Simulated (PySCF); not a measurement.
## Frequency calculation of MoCl₃ (charge +1)

System: MoCl₃, charge +1, multiplicity 3.
Method: UKS-based PBE0, Mo def2-TZVP with ECP28, Cl def2-TZVP; non-relativistic Hamiltonian with a scalar-relativistic core potential; density fitting (PySCF 2.14.0).

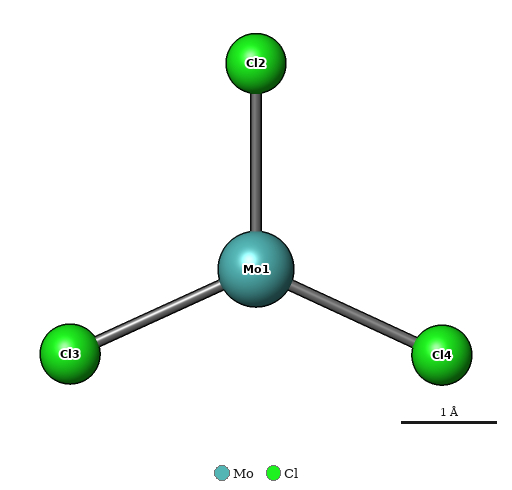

Fig. 1: The input geometry (ball-and-stick view, seen on its broad side; atoms are numbered from 1 in the order of the input). Sticks mark near contacts.

Input:
```python
from pyscf import gto, scf, dft
mol = gto.M(atom='''
Mo     0.000000     0.000000    -0.062292
Cl     0.000000     0.000000     2.110380
Cl     1.957827     0.000000    -0.964722
Cl    -1.957827     0.000000    -0.964722''',
    basis={'Mo': 'def2-TZVP', 'Cl': 'def2-TZVP'},
    ecp={'Mo': 'def2-TZVP'},
    charge=1, spin=2)
mf = dft.UKS(mol, xc='PBE0')
mf.grids.atom_grid = (75, 302)
aux = {'Mo': 'def2-universal-JKFIT', 'Cl': 'def2-universal-JKFIT'}
mf = mf.density_fit(auxbasis=aux)
mf.conv_tol = 1e-09
mf.diis_space = 10
mf.max_cycle = 60
mf.verbose = 4
mf.kernel()
```

The script is an equivalent of the set-up of the self-consistent field. The run itself was carried out by a driver, which started from the orbitals of the step before it where there was one and computed the further properties.

Launch command:
```bash
OMP_NUM_THREADS=4 python axn.py task.json out
```

The program's output:
```
init E= -1448.19440482148
  alpha nocc = 33  HOMO = -0.485666017190446  LUMO = -0.332420785190801
  beta  nocc = 31  HOMO = -0.562229899215032  LUMO = -0.359893425280521
  HOMO = -0.48566601719  LUMO = -0.359893425281  gap/eV = 3.42245
cycle= 1 E= -1448.19440482145  delta_E= 3.02e-11  |g|= 8.38e-06  |ddm|= 9.2e-06
  alpha nocc = 33  HOMO = -0.485668921441616  LUMO = -0.33242404804427
  beta  nocc = 31  HOMO = -0.562231378519389  LUMO = -0.359895625009986
  HOMO = -0.485668921442  LUMO = -0.35989562501  gap/eV = 3.42247
Extra cycle  E= -1448.19440482124  delta_E= 2.05e-10  |g|= 2.19e-05  |ddm|= 2.07e-05
converged SCF energy = -1448.19440482124  <S^2> = 2.0217726  2S+1 = 3.0144801
```

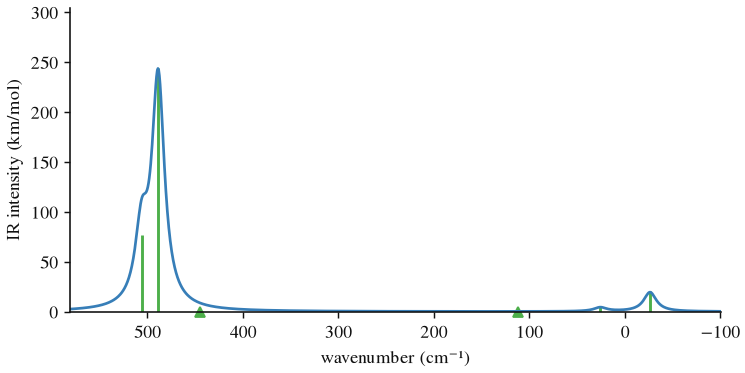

Fig. 2: Harmonic infrared spectrum, unscaled: sticks (degenerate modes added up, dark ones marked on the axis) with a Lorentzian envelope of 16 cm⁻¹ full width, scaled to the tallest stick; imaginary modes are drawn at negative wavenumbers. 6 modes from 26i to 506 cm⁻¹, 1 imaginary beyond 8i (26i cm⁻¹): not a clean minimum; so soft a mode can be a shallow saddle, an incomplete relaxation or noise of the force constants. The strongest line is at 488 cm⁻¹ (244 km/mol). All modes, in cm⁻¹ (km/mol): 26i (20), 26 (4.2), 112 (0.0), 444 (0.0), 488 (244), 506 (77).

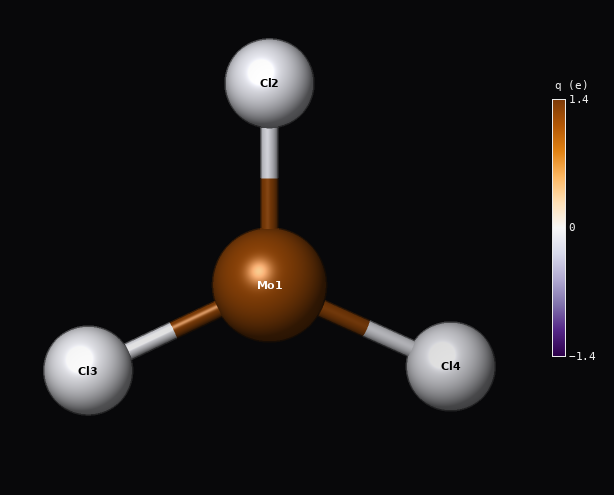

Fig. 3: Mulliken charges, as the colour of each atom (ball-and-stick view, seen on its broad side; atoms are numbered from 1 in the order of the input; Mulliken charges depend strongly on the basis). By element: Mo +1.31 and Cl −0.12 to −0.09 e.

Key numbers:

```tsv
quantity	value
outcome	converged
total energy	−1448.194405 hartree
⟨S²⟩	2.022
zero-point energy	0.003591 hartree
wavenumbers, lowest and highest	26i and 506 cm⁻¹
hardware	4 threads of Arm Neoverse V2, 24 GiB of memory available, shared host
wall time	1.9 min (CPU time 6.2 min)
peak memory	1.6 GiB
```
